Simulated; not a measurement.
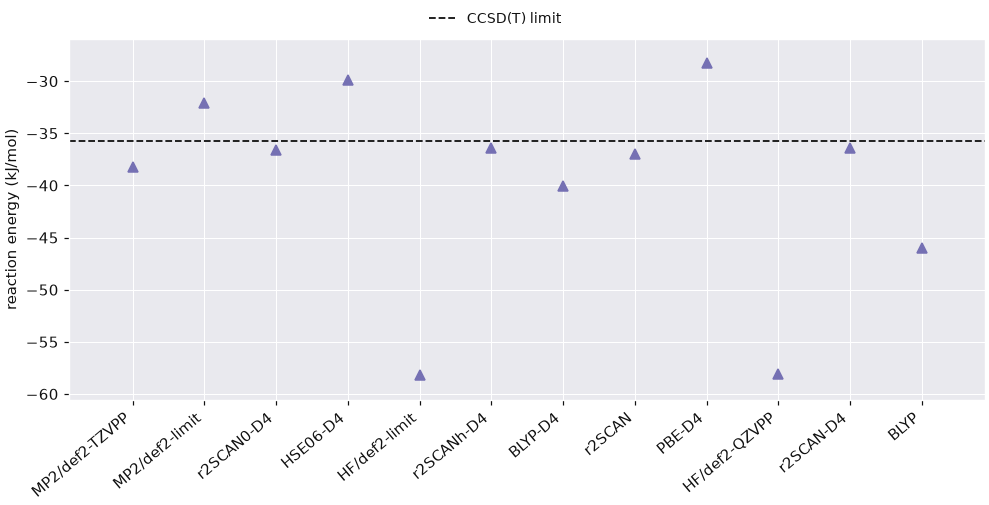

Electronic reaction energy of SiHSBr (S[Si]Br) [singlet] + H₂O (O) → SiHOBr (O[Si]Br) [singlet] + H₂S (S) (SMILES in brackets) at several levels (functionals in def2-TZVPP unless a basis is named), isolated molecules at PBE0-D4 triple-zeta geometries, minima by their frequencies, no zero-point or thermal terms. The line is frozen-core CCSD(T) at the basis limit (MP2 extrapolated from triple and quadruple zeta, plus CCSD(T) less MP2 in a smaller set). No dispersion term is added to r2SCAN and BLYP. The distance of MP2/def2-TZVPP to the limit includes basis error. The limit lies 6.2 kJ/mol from CCSD(T)/def2-TZVPP, so the line itself is uncertain by a part of that.

Which level comes closest to the line (CCSD(T) limit), and which misses most?

Answer. Closest r2SCAN-D4 (−36.4 kJ/mol) and r2SCANh-D4 (−36.4 kJ/mol), against −35.7 kJ/mol; farthest HF/def2-limit (−58.2 kJ/mol).

Give the values.

Answer.
```
         level  kJ/mol  less CCSD(T) limit
MP2/def2-TZVPP   −38.2                −2.5
MP2/def2-limit   −32.0                 3.7
    r2SCAN0-D4   −36.6                −0.9
      HSE06-D4   −29.8                 5.9
 HF/def2-limit   −58.2               −22.5
    r2SCANh-D4   −36.4                −0.7
       BLYP-D4   −40.1                −4.4
        r2SCAN   −37.0                −1.3
        PBE-D4   −28.3                 7.4
 HF/def2-QZVPP   −58.1               −22.4
     r2SCAN-D4   −36.4                −0.7
          BLYP   −46.0               −10.3
 CCSD(T) limit   −35.7                 0.0
```

Note: no scalar relativity up to krypton; outer-core shells are correlated without core-valence functions, which makes the correlated values less sure.
